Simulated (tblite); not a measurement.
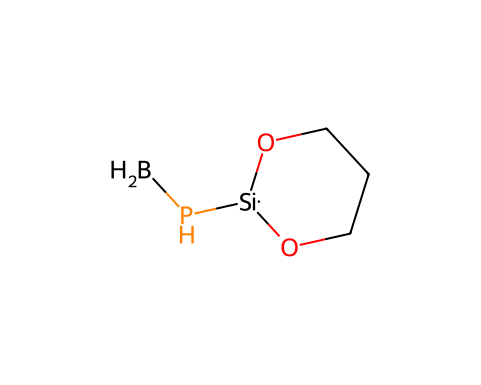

Source: calculation with tblite.

Skeletal drawing of a molecule. State: neutral, doublet.

Q: Write the SMILES.

A: BP[Si]1OCCCO1

Q: Give the formula, hydrogens included.

A: C3H9BO2PSi.

Q: An optimisation with GFN2-xTB gave a structure of which point group?

A: C1. Other conformers may differ.

The GFN2-xTB harmonic vibrations run behind this (17 atoms in its input) took 0.6 s of wall time on one thread of Arm Neoverse V2, with a peak memory of 0.18 GiB. The host was shared with other jobs.
